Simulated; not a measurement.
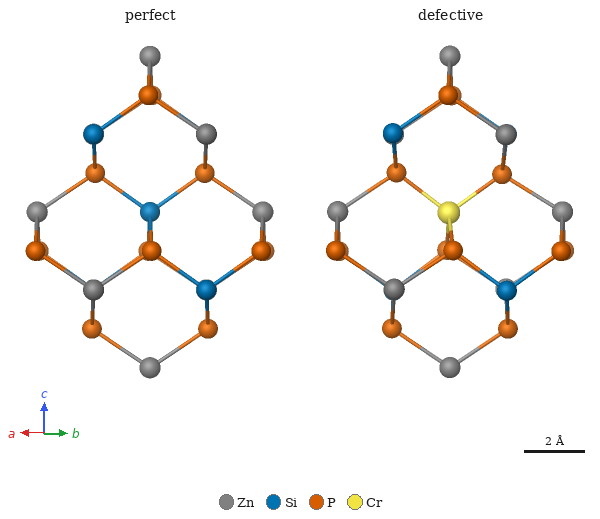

Left: perfect ZnSiP2. Right: the same region with one point defect, after relaxing the atoms in a supercell of 64 sites. Style: ball-and-stick. Shown: the atoms within 5.4 Å of one point, in a slice 4.2 Å thick across the line of sight, along [110].

Computed with DFT, PBEsol, PAW, plane waves. (plane-wave cutoff 420 eV; k-point mesh 1 × 1 × 1; mesh shifted by (0.25, 0.25, 0.25); no spin polarisation) Fermi-Dirac smearing of 0.01 eV. The axes drawn are those of the host's conventional cell.

**Which defect is it?**

A silicon atom is replaced by chromium.

The charge state of the cell is 0.

**How does the lattice respond?**

In the host the Si atom has 4 P at 2.25 Å; the Cr atom ends with 4 P at 2.20 to 2.21 Å. Of the host's atoms, a phosphorus atom moves furthest from its site, by 0.11 Å.

Limits of the set-up: an element that often carries a moment was run without spin polarisation.

Timing: the PBEsol relaxation behind this (64 atoms in its input) took 4.6 s of wall time on one NVIDIA GB200 GPU, with 8 threads of Arm Neoverse V2. The machine was shared with other jobs. The program was a development build.
